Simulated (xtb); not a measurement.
**Frequency calculation of CH4F2NSn (part 1 of 2)**

The run: frequency calculation of CH4F2NSn, multiplicity 2, SMILES C[NH][Sn]([F])[F]. Method and program: GFN2-xTB (xtb 6.7.1).

The geometry was optimised with GFN2-xTB.

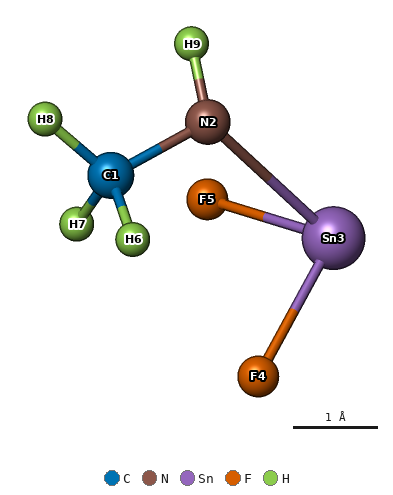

*The input geometry (ball-and-stick view, seen at a tilt; atoms are numbered from 1 in the order of the input). Sticks mark near contacts.*

Bond lengths as drawn: C–H 1.09 to 1.11 Å, C–N 1.39 Å, F–Sn 2.11 to 2.13 Å, H–N 1.02 Å and N–Sn 2.45 Å.

### The input (mol.coord)
```
$coord
     -0.937530924949     -1.121420174137      1.441369704297  c
      1.573121409706     -0.564971419479      0.868253565221  n
      2.267274507065      1.189809362587     -3.355756754849  sn
     -1.148783408421     -0.568864255296     -4.389720403938  f
      0.803360370101      4.394803767213     -1.408942003998  f
     -1.568151429998     -2.702913070575      0.271383568758  h
     -2.125507253195      0.466762352783      0.782233232028  h
     -1.320446129582     -1.395317078640      3.453039855745  h
      2.456643962014      0.302091618283      2.338177031261  h
$end
```

### File xcontrol
```
$chrg 0
$spin 1
$symmetry
   desy=0.001
$end
```

Hardware: 1 thread of Intel Xeon @ 2.50GHz (Skylake/Cascade Lake), 189 GiB of memory available, shared host.

Launch command:
```bash
xtb mol.coord --input xcontrol --hess | tee out.txt
```

### The program's output
```
* xtb version 6.7.1
   ID    Z sym.   atoms
    1    6 c      1
    2    7 n      2
    3   50 sn     3
    4    9 f      4, 5
    5    1 h      6-9

           -------------------------------------------------
          |                Calculation Setup                |
           -------------------------------------------------

          program call               : xtb mol.coord --input xcontrol --hess
          coordinate file            : mol.coord
          omp threads                :                     1

           -------------------------------------------------
          |                 G F N 2 - x T B                 |
           -------------------------------------------------

      * Hamiltonian:
        H0-scaling (s, p, d)           1.850000    2.230000    2.230000
        zeta-weighting                 0.500000
      * Dispersion:
        s8                             2.700000
        a1                             0.520000
        a2                             5.000000
        s9                             5.000000
      * Repulsion:
        kExp                           1.500000    1.000000
        rExp                           1.000000
      * Coulomb:
        alpha                          2.000000
        third order                    shell-resolved
        anisotropic                    true
        a3                             3.000000
        a5                             4.000000
        cn-shift                       1.200000
        cn-exp                         4.000000
        max-rad                        5.000000

          ...................................................
          :                      SETUP                      :
          :.................................................:
          :  # basis functions                  30          :
          :  # atomic orbitals                  29          :
          :  # shells                           15          :
          :  # electrons                        31          :
          :  max. iterations                   250          :
          :  Hamiltonian                  GFN2-xTB          :
          :  restarted?                      false          :
          :  GBSA solvation                  false          :
          :  PC potential                    false          :
          :  electronic temp.          300.0000000     K    :
          :  accuracy                    1.0000000          :
          :  -> integral cutoff          0.2500000E+02      :
          :  -> integral neglect         0.1000000E-07      :
          :  -> SCF convergence          0.1000000E-05 Eh   :
          :  -> wf. convergence          0.1000000E-03 e    :
          :  Broyden damping             0.4000000          :
          :  net charge                          0          :
          :  unpaired electrons                  1          :
          ...................................................

 iter      E             dE          RMSdq      gap      omega  full diag
   1    -15.9830607 -0.159831E+02  0.154E+01    0.57       0.0  T
   2    -16.3504089 -0.367348E+00  0.196E+01    5.28       1.0  T
   3    -18.2802165 -0.192981E+01  0.116E+01    7.99       1.0  T
   4    -18.5720229 -0.291806E+00  0.929E+00    7.68       1.0  T
   5    -18.5529938  0.190292E-01  0.911E+00    7.70       1.0  T
   6    -18.7022761 -0.149282E+00  0.668E+00    6.77       1.0  T
   7    -18.6352658  0.670103E-01  0.583E+00    6.31       1.0  T
   8    -18.8108565 -0.175591E+00  0.306E+00    5.03       1.0  T
   9    -18.8108925 -0.360486E-04  0.302E+00    5.05       1.0  T
  10    -18.8134088 -0.251624E-02  0.922E-01    5.09       1.0  T
  11    -18.8128705  0.538264E-03  0.865E-01    4.77       1.0  T
  12    -18.8142597 -0.138916E-02  0.594E-01    4.86       1.0  T
  13    -18.8144835 -0.223840E-03  0.512E-01    4.87       1.0  T
  14    -18.8152121 -0.728561E-03  0.385E-01    5.00       1.0  T
  15    -18.8152501 -0.380394E-04  0.352E-01    4.98       1.0  T
  16    -18.8153188 -0.686428E-04  0.322E-01    5.00       1.0  T
  17    -18.8154545 -0.135750E-03  0.285E-01    5.03       1.0  T
  18    -18.8155169 -0.624247E-04  0.267E-01    5.05       1.0  T
  19    -18.8155839 -0.669672E-04  0.245E-01    5.07       1.0  T
  20    -18.8158835 -0.299614E-03  0.109E-01    5.16       1.0  T
  21    -18.8159391 -0.555582E-04  0.613E-02    5.20       1.0  T
  22    -18.8159473 -0.823629E-05  0.516E-02    5.20       1.0  T
  23    -18.8159646 -0.173207E-04  0.112E-02    5.23       3.0  T
  24    -18.8159628  0.185819E-05  0.181E-02    5.22       1.8  T
  25    -18.8159650 -0.222612E-05  0.258E-03    5.23      12.9  T
  26    -18.8159650 -0.382610E-07  0.111E-03    5.24      29.9  T
  27    -18.8159650  0.768562E-08  0.127E-03    5.24      26.2  T
  28    -18.8159650 -0.827092E-08  0.397E-04    5.24      83.9  T
  29    -18.8159650 -0.898101E-09  0.123E-04    5.24     271.2  T

   *** convergence criteria satisfied after 29 iterations ***

         #    Occupation            Energy/Eh            Energy/eV
      -------------------------------------------------------------
         1        2.0000           -0.8550317             -23.2666
       ...           ...                  ...                  ...
        10        2.0000           -0.4391846             -11.9508
        11        2.0000           -0.4334550             -11.7949
        12        2.0000           -0.4279731             -11.6457
        13        2.0000           -0.4255457             -11.5797
        14        2.0000           -0.4212135             -11.4618
        15        1.9990           -0.4137518             -11.2588
        16        1.0010           -0.4007171             -10.9041 (HOMO)
        17                         -0.2082917              -5.6679 (LUMO)
        18                         -0.1752882              -4.7698
        19                         -0.1466570              -3.9907
        20                         -0.1124265              -3.0593
        21                         -0.1007967              -2.7428
       ...                                ...                  ...
        29                          0.2969972               8.0817
      -------------------------------------------------------------
                  HL-Gap            0.1924254 Eh            5.2362 eV
             Fermi-level           -0.3558693 Eh           -9.6837 eV

 SCC (total)                   0 d,  0 h,  0 min,  0.024 sec
 SCC setup                      ...        0 min,  0.000 sec (  0.678%)
 Dispersion                     ...        0 min,  0.000 sec (  0.316%)
 classical contributions        ...        0 min,  0.000 sec (  0.113%)
 integral evaluation            ...        0 min,  0.002 sec (  8.384%)
 iterations                     ...        0 min,  0.017 sec ( 71.560%)
 molecular gradient             ...        0 min,  0.004 sec ( 17.668%)
 printout                       ...        0 min,  0.000 sec (  1.158%)

         :::::::::::::::::::::::::::::::::::::::::::::::::::::
         ::                     SUMMARY                     ::
         :::::::::::::::::::::::::::::::::::::::::::::::::::::
         :: total energy             -18.732593989193 Eh    ::
         :: gradient norm              0.000029196390 Eh/a0 ::
         :: HOMO-LUMO gap              5.236161433798 eV    ::
         ::.................................................::
         :: SCC energy               -18.815961808566 Eh    ::
         :: -> isotropic ES            0.036970210199 Eh    ::
         :: -> anisotropic ES          0.003268029789 Eh    ::
         :: -> anisotropic XC          0.009222337300 Eh    ::
         :: -> dispersion             -0.004939664033 Eh    ::
         :: repulsion energy           0.083367819373 Eh    ::
         :: add. restraining           0.000000000000 Eh    ::
         :: total charge               0.000000000000 e     ::
         :::::::::::::::::::::::::::::::::::::::::::::::::::::

           -------------------------------------------------
          |                Numerical Hessian                |
           -------------------------------------------------
step length          :   0.00500
SCC accuracy         :   0.30000
Hessian scale factor :   1.00000
frozen atoms in %    :   0.00000    0
RMS gradient         :   0.00003
estimated CPU  time      0.01 min

writing file <hessian>.

 projected vibrational frequencies (cm⁻¹)
eigval :       -0.00    -0.00    -0.00    -0.00     0.00     0.00
eigval :       29.74    75.02    88.23   102.08   129.24   167.19
eigval :      217.16   335.80   341.50   375.52   941.36  1016.80
eigval :     1180.81  1259.28  1308.89  1349.04  1413.49  2769.11
eigval :     2935.27  2961.22  3332.54
           -------------------------------------------------
          |                Property Printout                |
           -------------------------------------------------

    * Orbital Energies and Occupations
```
